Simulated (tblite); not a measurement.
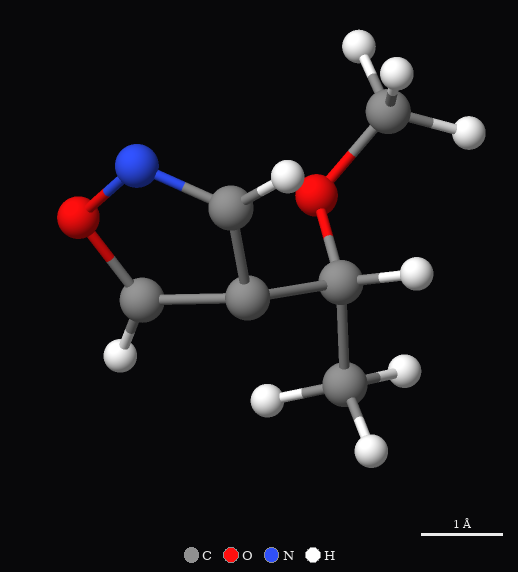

Starting structure of C$_{6}$H$_{9}$NO$_{2}$ (charge +1, multiplicity 2). The picture is a ball-and-stick view, seen at a tilt.

Method: tblite 0.8.0, GFN2-xTB geometry optimisation, gas phase.

```xyz
18

C    -1.5839   -1.3577    0.6223
O    -0.7341   -0.7359   -0.2681
C    -0.4219    0.5800    0.0508
C    -0.7546    1.4741   -1.1664
C     1.0748    0.6556    0.2202
C     1.5832   -0.1414    1.3376
N     2.4300   -1.0369    0.9490
O     2.6164   -0.9916   -0.4184
C     1.8044    0.0307   -0.9382
H    -1.7449   -2.4108    0.2581
H    -1.2205   -1.4486    1.6549
H    -2.6371   -0.9273    0.5718
H    -0.9287    0.9664    0.9620
H    -1.8141    1.3305   -1.4051
H    -0.1450    1.2046   -2.0191
H    -0.5725    2.5262   -0.8463
H     1.3310   -0.0348    2.4086
H     1.7090    0.3232   -1.9853
```

Where does the relaxation end?

H18 moves most after the best rigid fit: 1.60 Å. By element the largest moves are H 1.60 Å, N 1.56 Å, C 0.97 Å, O 0.76 Å. Near-neighbour distances that change, for instance: C5–C9 1.505 → 1.385 Å, O8–C9 1.405 → 1.316 Å, N7–O8 1.381 → 1.334 Å, C5–C6 1.464 → 1.425 Å. Among the angles between lasting bonds that change: C3–C5–C9 112.0° → 129.4°, C3–C5–C6 113.8° → 127.3°, O8–C9–H18 126.9° → 118.8°. Among other motions, torsion angles change about O2–C3 by about 35°, C1–O2 by about 30°. After 146 geometry steps the energy has fallen by 173.9 kJ/mol. The run took 1.1 s on 1 thread of Arm Neoverse V1, with other jobs on the host.

Final geometry:

```xyz
18

C    -2.1979   -1.3685    0.1057
O    -0.9300   -0.9753   -0.3115
C    -0.3503    0.1521    0.2411
C    -0.7779    1.4226   -0.5654
C     1.1343    0.0591    0.1460
C     2.0936    0.6257    1.0342
N     3.2719    0.2408    0.6659
O     3.1831   -0.4860   -0.4495
C     1.9143   -0.6343   -0.7648
H    -2.2566   -2.4547   -0.0104
H    -2.4246   -1.0710    1.1334
H    -2.9613   -0.9391   -0.5639
H    -0.6655    0.3062    1.2851
H    -1.8568    1.5311   -0.4798
H    -0.5047    1.3027   -1.6102
H    -0.2859    2.2984   -0.1544
H     1.9462    1.2282    1.9074
H     1.6596   -1.2316   -1.6202
```

The end point in the same view:

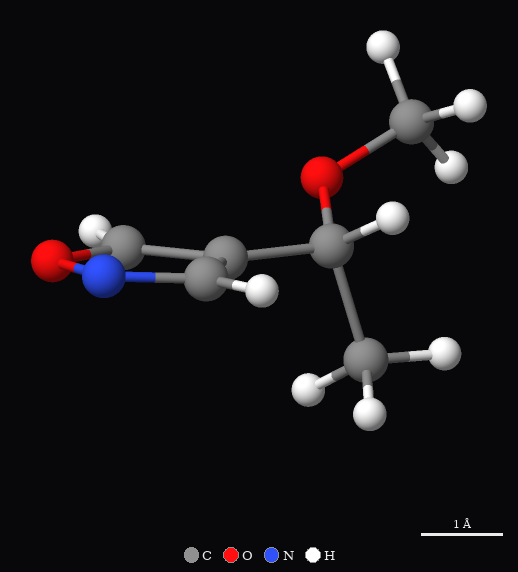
